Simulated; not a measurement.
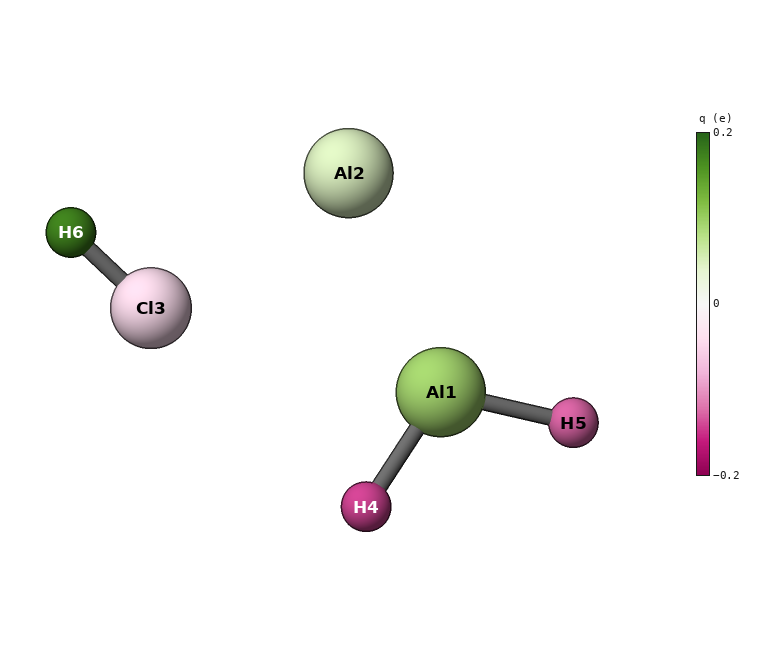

Atoms are coloured by their Mulliken charges. The geometry was computed by an optimisation with PBE-D4/def2-SVP. No frequency run is at hand to confirm it as a minimum. Level of theory: RKS PBE-D4/def2-SVP.

Which atom carries the highest charge (most positive or least negative)?

H6 (0.17 e).

And the lowest?

H4 (−0.14 e).

Give the Mulliken charges atom by atom.

| atom | value (e) |
| --- | --- |
| Al1 | 0.09 |
| Al2 | 0.05 |
| Cl3 | −0.04 |
| H4 | −0.14 |
| H5 | −0.13 |
| H6 | 0.17 |

Mulliken values depend strongly on the basis set and can even reverse the polarity of a bond.

Timing: the run behind this (6 atoms in its input) took 18 s (wall time) on 2 threads of Intel Xeon Platinum 8259CL. The host was shared, so the time is rough. The program was a development build.
